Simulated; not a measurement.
Hf4HS8: geometry relaxation (part 1 of 3)

Hf4HS8 (slab, 13 atoms in the cell), computed with DFT PBE+D3(BJ), scalar-relativistic, plane waves, PAW, PAW set soft_1, spin-polarised.

The input holds or restrains some coordinates. Forces given for the steps count only the free coordinates. Figures and captions count atoms from 1; the log counts them from 0 in places.

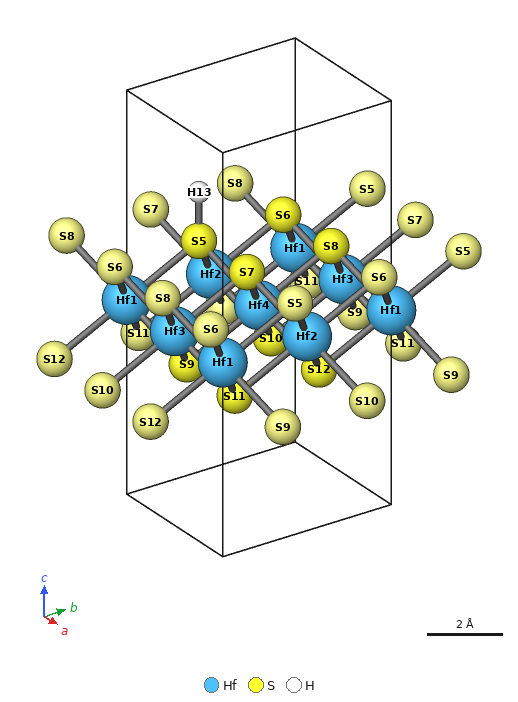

Figure 1. The input geometry (ball-and-stick view of the cell of the calculation, with the vacuum cut short, seen slightly off an axis; neighbours outside the cell are drawn fainter; atoms are numbered from 1 in the order of the input). An atom can appear more than once, as a periodic image. Near neighbours in the periodic cell (some may lie outside the picture): Hf has 6 S at 2.55 Å; S has 1 H at 1.36 Å and 3 Hf at 2.55 Å; S has 3 Hf at 2.55 Å; H has 1 S at 1.36 Å.

### Input file
```yaml
crystal:
  lattice:
    - [7.2368784589, 0.0, 0.0]
    - [-3.6184392294, 6.2673205895, 0.0]
    - [0.0, 0.0, 18.4110910089]
  atoms:
    - { symbol: Hf, position: [0.0, 0.0, 0.2963184258] }
    - { symbol: Hf, position: [0.0, 0.5, 0.2963184258] }
    - { symbol: Hf, position: [0.5, 0.0, 0.2963184258] }
    - { symbol: Hf, position: [0.5, 0.5, 0.2963184258] }
    - { symbol: S, position: [0.1666666667, 0.3333333333, 0.3753765057] }
    - { symbol: S, position: [0.1666666667, 0.8333333333, 0.3753765057] }
    - { symbol: S, position: [0.6666666667, 0.3333333333, 0.3753765057] }
    - { symbol: S, position: [0.6666666667, 0.8333333333, 0.3753765057] }
    - { symbol: S, position: [0.3333333333, 0.1666666667, 0.2172603458] }
    - { symbol: S, position: [0.3333333333, 0.6666666667, 0.2172603458] }
    - { symbol: S, position: [0.8333333333, 0.1666666667, 0.2172603458] }
    - { symbol: S, position: [0.8333333333, 0.6666666667, 0.2172603458] }
    - { symbol: H, position: [0.1666666667, 0.3333333333, 0.4492450233], spin: 1.0 }
basis:
  ecutwfc: 420
kpoints:
  mp_grid: { grid: [6, 6, 1] }
hamiltonian:
  xc: pbe
  pseudopotentials: { kind: paw, paw: { folder: soft_1 } }
  dispersion: d3bj
scf:
  occupations: { method: gaussian, width: 0.05 }
output:
  forces: true
  eigenvalues: true
  populations: true
magnetization:
  spin_polarized: true
relax:
  adjacent_minimum: "off"
  f_tol: 0.025
  max_steps: 16
  constraints:
    - { sites: [0, 1, 2, 3, 4, 5, 6, 7, 8, 9, 10, 11] }
    - { sites: [12], fix: xy }
efield:
  axis: 3
  dipole_correction: true
  ramp_width: 0.04
```

Machine: 4 threads of AMD EPYC (Zen 5), 32 GiB of memory available, shared host.

Command:
```bash
dft run input.yaml --threads 4 --pin off --max-ram 12288MiB --backend cpu --events-out ev --progress --plain --runs-dir out
```

### The program's output
```
Engine: dft, x86_64-unknown-linux-gnu
Pseudopotentials: kind: paw
Pseudopotential: Hf, paw, valence charge 26, recommended cutoff 420 eV (normal), [file]
Pseudopotential: S, paw, valence charge 6, recommended cutoff 420 eV (normal), [file]
Pseudopotential: H, paw, valence charge 1, recommended cutoff 420 eV (normal), [file]
Functional definition: PBE
  parameter kappa = 0.804
  parameter beta = 0.06672455060314922
  exchange = pbe_x(kappa = kappa, mu = beta*pi^2/3)
  correlation = pbe_c(beta = beta)
Crystal: 13 atoms, lattice volume = 835.050 Å³
Basis set: ecut = 420 eV, 16249 PW (Γ), exchange–correlation on 100×100×250 points (8 copies of the dense FFT grid, shifted against one another)
Bands: 93, of which v1, the nominal top of the filled ones, is band 77 counted from 1 (76 counted from 0)
Symmetry: 6 space group operations
k-points: 7 of 36 (time reversal used)
Non-local potential: Hf, projectors of the file, l = 0: 3, l = 1: 2, l = 2: 2, l = 3: 3
Non-local potential: S, projectors of the file, l = 0: 2, l = 1: 2, l = 2: 1
Non-local potential: H, projectors of the file, l = 0: 2, l = 1: 1
PAW form: soft (Blöchl's): semilocal exchange-correlation on the pseudo side does not see the compensation charge
PAW one-centre angular grid: Hf, 590 points (default); XC on 64 Gauss nodes
PAW one-centre angular grid: S, 110 points (default); XC on 64 Gauss nodes
PAW one-centre angular grid: H, 110 points (default); XC on 64 Gauss nodes
Initial density: superposition of atomic densities (neutral atoms: chi_scale 0, normalization atom)
Starting moments: Σ|m| = 1 μB on 1 of 13 sites
Initial wavefunctions: pseudopotential atomic-orbital guess
Functional: x = pbe(κ = 0.804, μ = 0.2195149727645171), c = pbe(β = 0.06672455060314922)
SCF iter   1: F=—  HF=-70144.544228 eV  |F-HF|=—  |Δ(HF+E_count)|=         —  Δρ=1.61e-2 (↑1.56e-2 ↓1.61e-2)  dr2=1.19e1  dr2_m=2.46e-1  M=0.271 μB ∫|m|=0.431 μB  β_m=0.30  ethr=3.10e-3  p=0.000 e·Å  D=1.38e-6 V/Å  ΔV_dip=-0.00 eV  dr2_dipole=1.58e-1  V_vac-E_F(+/−)=5.59/5.59 eV  ⟨swp⟩=8.3  Hψ=6067  notcnv=0  defer=17
efield: sawtooth ramp at fractional position 0.8133 (placed from the atoms, in the widest stretch of the axis that holds none; the zero of the levels goes with the place), width 0.0400; the density the first Hamiltonian is built on has a dipole p = 0.000 e·Å; the dipole correction subtracts the counter field D = 1.38e-6 V/Å, which shifts the + side's vacuum level by -0.00 eV against the − side's; the planar-averaged density in the ramp window peaks in size at 2.8e-6 e/Å³
preconditioner: auto → LDOS  [metal: Δε(μ)=0.010 eV  Ē_g=11.616 eV  σ=0.050 eV  W_gap=0.12  n_scr=138 (ndim 8)  ℏωp=14.1 eV  f_vac=0.648  D(μ)=4.74/eV (n_scr^D=10)]
spin=Collinear: LDOS preconditioning applied to the charge; magnetization (m = ρ↑ − ρ↓) channel mixes plain (no charge-response kernel on spin).
SCF iter   2: F=—  HF=-70142.307749 eV  |F-HF|=—  |Δ(HF+E_count)|=    2.24e0  Δρ=1.06e-2 (↑9.79e-3 ↓1.06e-2)  dr2=4.04e0  dr2_m=1.55e-1  M=0.227 μB ∫|m|=0.353 μB  β_m=0.30  ethr=3.10e-3  p=0.061 e·Å  D=1.32e-2 V/Å  ΔV_dip=-0.24 eV  dr2_dipole=7.98e-2  V_vac-E_F(+/−)=5.03/5.27 eV  ⟨swp⟩=2.9  Hψ=2072  notcnv=0  defer=121  κ⁻¹=1.0e0(r=1)
SCF iter   3: F=—  HF=-70141.534358 eV  |F-HF|=—  |Δ(HF+E_count)|=   7.73e-1  Δρ=5.99e-3 (↑5.14e-3 ↓5.99e-3)  dr2=5.26e-1  dr2_m=9.22e-2  M=0.217 μB ∫|m|=0.321 μB  β_m=0.30  ethr=2.64e-3  p=0.161 e·Å  D=3.49e-2 V/Å  ΔV_dip=-0.64 eV  dr2_dipole=1.28e-2  V_vac-E_F(+/−)=4.39/5.03 eV  ⟨swp⟩=3.1  Hψ=2163  notcnv=0  defer=123  κ⁻¹=1.2e-2(r=2)
SCF iter   4: F=—  HF=-70141.595232 eV  |F-HF|=—  |Δ(HF+E_count)|=   6.09e-2  Δρ=3.08e-3 (↑2.56e-3 ↓3.08e-3)  dr2=2.22e-2  dr2_m=5.39e-2  M=0.206 μB ∫|m|=0.282 μB  β_m=0.30  ethr=3.44e-4  p=0.235 e·Å  D=5.10e-2 V/Å  ΔV_dip=-0.94 eV  dr2_dipole=6.53e-6  V_vac-E_F(+/−)=4.24/5.18 eV  ⟨swp⟩=3.2  Hψ=2156  notcnv=0  defer=132  κ⁻¹=5.8e-4(r=3)
SCF iter   5: F=—  HF=-70141.640642 eV  |F-HF|=—  |Δ(HF+E_count)|=   4.54e-2  Δρ=2.39e-3 (↑1.94e-3 ↓2.39e-3)  dr2=1.04e-2  dr2_m=3.24e-2  M=0.187 μB ∫|m|=0.250 μB  β_m=0.30  ethr=1.45e-5  p=0.239 e·Å  D=5.18e-2 V/Å  ΔV_dip=-0.95 eV  dr2_dipole=3.47e-5  V_vac-E_F(+/−)=4.22/5.17 eV  ⟨swp⟩=2.8  Hψ=2428  notcnv=0  defer=132  κ⁻¹=4.6e-4(r=4)
SCF iter   6: F=—  HF=-70141.669436 eV  |F-HF|=—  |Δ(HF+E_count)|=   2.88e-2  Δρ=1.80e-3 (↑1.47e-3 ↓1.80e-3)  dr2=3.21e-3  dr2_m=1.97e-2  M=0.170 μB ∫|m|=0.223 μB  β_m=0.30  ethr=6.79e-6  p=0.238 e·Å  D=5.17e-2 V/Å  ΔV_dip=-0.95 eV  dr2_dipole=3.86e-5  V_vac-E_F(+/−)=4.22/5.17 eV  ⟨swp⟩=3.0  Hψ=2104  notcnv=0  defer=132  κ⁻¹=1.3e-4(r=5)
SCF iter   7: F=—  HF=-70141.685143 eV  |F-HF|=—  |Δ(HF+E_count)|=   1.57e-2  Δρ=1.39e-3 (↑1.14e-3 ↓1.39e-3)  dr2=1.35e-3  dr2_m=1.20e-2  M=0.157 μB ∫|m|=0.201 μB  β_m=0.71  ethr=2.10e-6  p=0.239 e·Å  D=5.17e-2 V/Å  ΔV_dip=-0.95 eV  dr2_dipole=5.49e-5  V_vac-E_F(+/−)=4.22/5.18 eV  ⟨swp⟩=3.0  Hψ=2230  notcnv=0  defer=132
Mixer restart at iter 7: flushing history
spin-set hold released at iteration 7 (site moments contracting): the magnetisation degrees of freedom join the quasi-Newton model from the next iteration; the mixer history was flushed
SCF iter   8: F=—  HF=-70141.702268 eV  |F-HF|=—  |Δ(HF+E_count)|=   1.71e-2  Δρ=7.55e-4 (↑5.11e-4 ↓7.55e-4)  dr2=1.10e-3  dr2_m=2.95e-3  M=0.127 μB ∫|m|=0.156 μB  β_m=0.45  ethr=8.82e-7  p=0.238 e·Å  D=5.16e-2 V/Å  ΔV_dip=-0.95 eV  dr2_dipole=4.64e-5  V_vac-E_F(+/−)=4.23/5.18 eV  ⟨swp⟩=3.9  Hψ=2987  notcnv=0  defer=132
density mixer auto → msr1: a metal under ldos (density of states about μ 0.37 of a free-electron gas's, 138 screened modes)
SCF iter   9: F=—  HF=-70141.708267 eV  |F-HF|=—  |Δ(HF+E_count)|=   6.00e-3  Δρ=1.96e-4 (↑1.77e-4 ↓1.96e-4)  dr2=4.77e-4  dr2_m=1.81e-4  M=0.084 μB ∫|m|=0.097 μB  β_m=0.72  ethr=7.17e-7  p=0.237 e·Å  D=5.13e-2 V/Å  ΔV_dip=-0.94 eV  dr2_dipole=2.31e-5  V_vac-E_F(+/−)=4.24/5.19 eV  ⟨swp⟩=3.9  Hψ=3092  notcnv=0  defer=132
SCF iter  10: F=—  HF=-70141.709166 eV  |F-HF|=—  |Δ(HF+E_count)|=   8.98e-4  Δρ=7.16e-5 (↑6.89e-5 ↓7.16e-5)  dr2=8.66e-5  dr2_m=1.90e-5  M=0.048 μB ∫|m|=0.054 μB  β_m=0.66  ethr=3.12e-7  p=0.235 e·Å  D=5.10e-2 V/Å  ΔV_dip=-0.94 eV  dr2_dipole=4.81e-6  V_vac-E_F(+/−)=4.25/5.19 eV  ⟨swp⟩=3.0  Hψ=2516  notcnv=0  defer=132
SCF iter  11: F=—  HF=-70141.709208 eV  |F-HF|=—  |Δ(HF+E_count)|=   4.27e-5  Δρ=4.48e-5 (↑4.48e-5 ↓4.26e-5)  dr2=2.77e-5  dr2_m=1.04e-5  M=0.034 μB ∫|m|=0.038 μB  β_m=0.82  ethr=5.66e-8  p=0.235 e·Å  D=5.09e-2 V/Å  ΔV_dip=-0.94 eV  dr2_dipole=2.07e-6  V_vac-E_F(+/−)=4.25/5.19 eV  ⟨swp⟩=2.6  Hψ=2256  notcnv=0  defer=132
SCF iter  12: F=—  HF=-70141.709270 eV  |F-HF|=—  |Δ(HF+E_count)|=   6.20e-5  Δρ=2.27e-5 (↑2.15e-5 ↓2.27e-5)  dr2=4.94e-6  dr2_m=3.04e-6  M=0.017 μB ∫|m|=0.019 μB  β_m=0.86  ethr=1.02e-8  p=0.234 e·Å  D=5.08e-2 V/Å  ΔV_dip=-0.94 eV  dr2_dipole=2.94e-7  V_vac-E_F(+/−)=4.25/5.19 eV  ⟨swp⟩=19.2  Hψ=8078  notcnv=0
SCF iter  13: F=—  HF=-70141.709287 eV  |F-HF|=—  |Δ(HF+E_count)|=   1.61e-5  Δρ=9.62e-6 (↑8.82e-6 ↓9.62e-6)  dr2=1.14e-6  dr2_m=4.99e-7  M=0.007 μB ∫|m|=0.008 μB  β_m=0.85  ethr=3.23e-9  p=0.234 e·Å  D=5.07e-2 V/Å  ΔV_dip=-0.93 eV  dr2_dipole=1.51e-9  V_vac-E_F(+/−)=4.25/5.19 eV  ⟨swp⟩=9.3  Hψ=5675  notcnv=0
SCF iter  14: F=—  HF=-70141.709288 eV  |F-HF|=—  |Δ(HF+E_count)|=   1.67e-6  Δρ=5.26e-6 (↑5.26e-6 ↓5.25e-6)  dr2=3.33e-7  dr2_m=1.53e-7  M=0.004 μB ∫|m|=0.005 μB  β_m=0.92  ethr=7.45e-10  p=0.234 e·Å  D=5.07e-2 V/Å  ΔV_dip=-0.93 eV  dr2_dipole=6.12e-9  V_vac-E_F(+/−)=4.25/5.19 eV  ⟨swp⟩=5.9  Hψ=4425  notcnv=0
SCF iter  15: F=—  HF=-70141.709289 eV  |F-HF|=—  |Δ(HF+E_count)|=   8.98e-7  Δρ=3.49e-6 (↑3.49e-6 ↓3.15e-6)  dr2=1.90e-7  dr2_m=5.26e-8  M=0.003 μB ∫|m|=0.003 μB  β_m=0.89  ethr=2.18e-10  p=0.234 e·Å  D=5.07e-2 V/Å  ΔV_dip=-0.93 eV  dr2_dipole=2.38e-9  V_vac-E_F(+/−)=4.25/5.19 eV  ⟨swp⟩=5.1  Hψ=4049  notcnv=0
SCF iter  16: F=-70141.709290 eV  HF=-70141.709290 eV  |F-HF|=2.88e-8  |Δ(HF+E_count)|=   3.68e-7  Δρ=1.57e-6 (↑1.57e-6 ↓1.38e-6)  dr2=4.52e-8  dr2_m=1.06e-8  M=0.001 μB ∫|m|=0.001 μB  ethr=1.24e-10  p=0.234 e·Å  D=5.07e-2 V/Å  ΔV_dip=-0.93 eV  dr2_dipole=2.89e-9  V_vac-E_F(+/−)=4.25/5.19 eV  ⟨swp⟩=5.1  Hψ=3934  notcnv=0
WARN: the starting moments were not kept: the SCF closed with an absolute magnetisation of 1.2e-3 μB, where they sum to 1 μB in size (1 site). That is at most 0.1 of that sum. Measured as dr2_m measures the in/out step, that magnetisation stands 6.2e-8 eV from none, at or under the dr2_threshold of 1.6e-5 eV: it is no larger than a step whose dr2_m would equal this threshold. The system may hold no moment; this SCF shows only that its start led to no more than that. To try another start: raise the starting moments (crystal.atoms[].spin, magnetization.per_species, magnetization.initial_magnetization, or on a non-collinear deck that types none of these the spinor_matrix: blocks that start its atoms; where the total moment is fixed, keep their sum and leave initial_magnetization as it is; typed ones take the place of any that the run laid by itself, positive ones on a crystal's lanthanoids without a Hubbard term where scf.initial_density.shell_occupations: [] is typed) or, if the notice of its spin-set hold's release reads "site moments contracting" or "site moments show no strong build", lengthen the hold (scf.mixing.spin_hold: { on: { confirm: 4 } }). Each may lead to a state that holds a moment. A second SCF, from the converged charge density, with the starting moments and any scf.initial_density.shell_occupations laid on it anew, would have followed, and was not run: the deck does not ask for one (magnetization.retry_lost_moments is false, the default). To let it run, set magnetization.retry_lost_moments: true and run the deck again, where that key's refused combinations let it; where memory then withholds it, that run's warning says so.
SCF 1 converged in 16 iterations: F = -70141.709290 eV  dr2 = 4.52e-8
  greatest PAW one-centre occupation: 0.999 electrons in one spin orbital (limit 2), on the Hf atom at site 2 (counted from 0), in its partial waves of l = 0
relax step   1: F+E_penalty+E_count = -70141.70928958 eV  Δ(F+E_penalty+E_count) = +0.000e0 eV  max|allowed force component| = 1.418e-1 eV/Å  Δτ_max = 0.0000 Å  (16 SCF iters, dr2 threshold 1.56e-5 eV, accepted)
Initial density: handed on by an earlier stage of this run
Starting moments: Σ|m| = 1 μB on 1 of 13 sites; this step starts from the density that it was given
Initial wavefunctions: those handed on with the density
iter 1 solved again at ethr=1.99e-8 eV; its pass at ethr=3.10e-3 eV (dr2=3.04e-5 eV) is discarded
```

Cost: the PBE+D3(BJ) relaxation behind this (13 atoms in its input) needed 41 s of wall time on 4 threads of AMD EPYC 9R45 (Zen 5). The machine was shared, so the time is rough. The program was a development build.
